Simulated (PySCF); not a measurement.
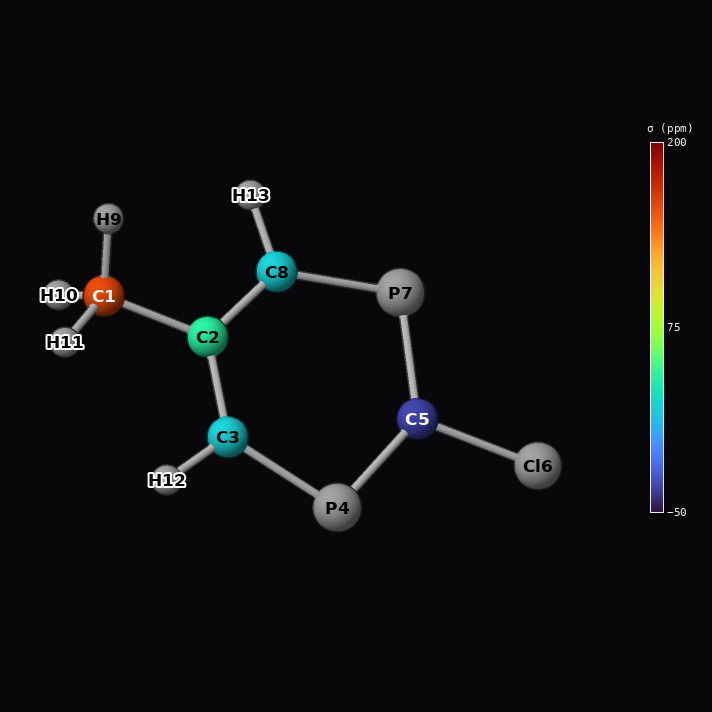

Atoms are coloured by their isotropic NMR shieldings (C only, the others grey). The geometry was computed by an optimisation with GFN2-xTB. No frequency run is at hand to confirm it as a minimum. Properties computed with GIAO PBE0/pcSseg-1 NMR shielding, non-relativistic, gas phase (PySCF 2.14.0).

Give the isotropic NMR shieldings of the C atoms atom by atom.

```csv
atom,σ (ppm)
C1,156.5
C2,41.3
C3,21.9
C5,−32.2
C8,21.6
```

The geometry is semi-empirical. Around P such bond lengths and angles can be off by a tenth of an ångström or more and by several degrees, and values that hang on the shape move with them.

Cost: the PBE0/pcSseg-1 NMR shielding run behind this (13 atoms in its input) needed 94 s of wall time on one thread (processor not recorded).
